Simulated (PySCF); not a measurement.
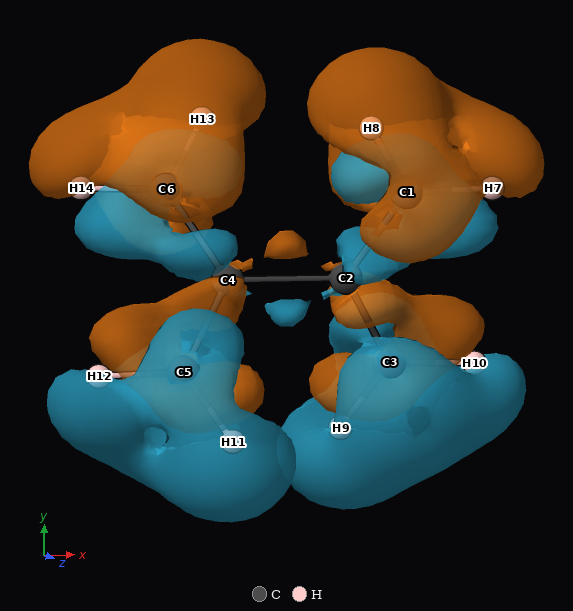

Figure 1: C₆H₈, triplet, SMILES `[CH2]C(=C)C([CH2])=C`. Change of the electron density in a uniform field of 0.26 V/Å, surfaces at ±0.0015 e/Å³ (light blue: gain, orange: loss).

PySCF calculation, PBE0/def2-SVPD, gas phase; geometry: GFN2-xTB. No frequency check shows the geometry to be a minimum. The stability of the open-shell solution wasn't checked. GFN2-xTB doesn't know the spin state, so this open-shell geometry is rough.

Question: Along which Cartesian direction does the field point?

Answer: Along +y: electrons gather on the −y side, against the field.

Question: What dipole is induced, and what polarisability does it imply?

Answer: The induced dipole is 1.13 D (along the field); α along this axis, from the fields in both directions, is 89 bohr³ (13.2 Å³).

Question: Which atoms gain and lose the most charge?

Answer: Electrons gather most on C3 and C5 alike (Hirshfeld charge changes by −0.013 e) and leave C1 and C6 alike most (+0.013 e); 0.089 electrons are displaced in all.

Timing: the PySCF run behind this (14 atoms in its input) took 59 s (wall time) on one thread of Intel Xeon 6975P-C (Granite Rapids). The host was shared, so the time is rough.
